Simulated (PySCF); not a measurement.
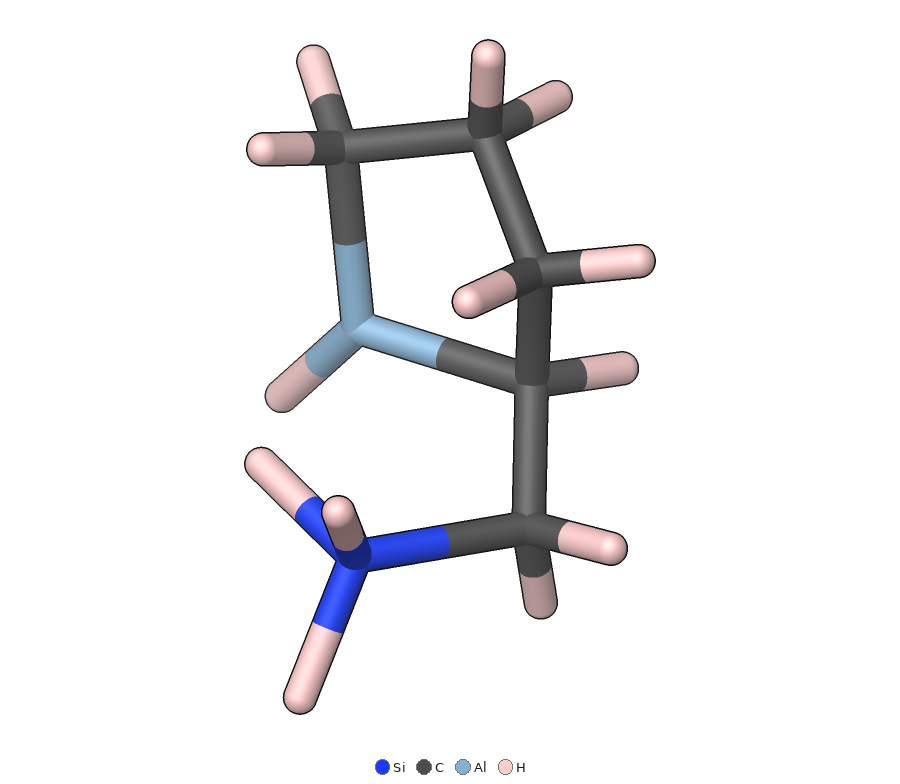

Figure drawn from computed geometries.

Stick drawing of a structure.

What does the picture show?

The molecule is C5H13AlSi. SMILES: `[SiH3]C[C@@H]1CC[CH2][AlH]1`. Among its groups: Si–H bond. This geometry has C1 symmetry. Coordination: 1 Si tetrahedral; 5 C tetrahedral; 1 Al trigonal planar.

The PBE0-D3(BJ)/def2-SVP geometry optimisation behind this (20 atoms in its input) needed 2 min on one thread of Intel Xeon Platinum 8488C, with a peak memory of 0.82 GiB. The host was shared with other jobs.
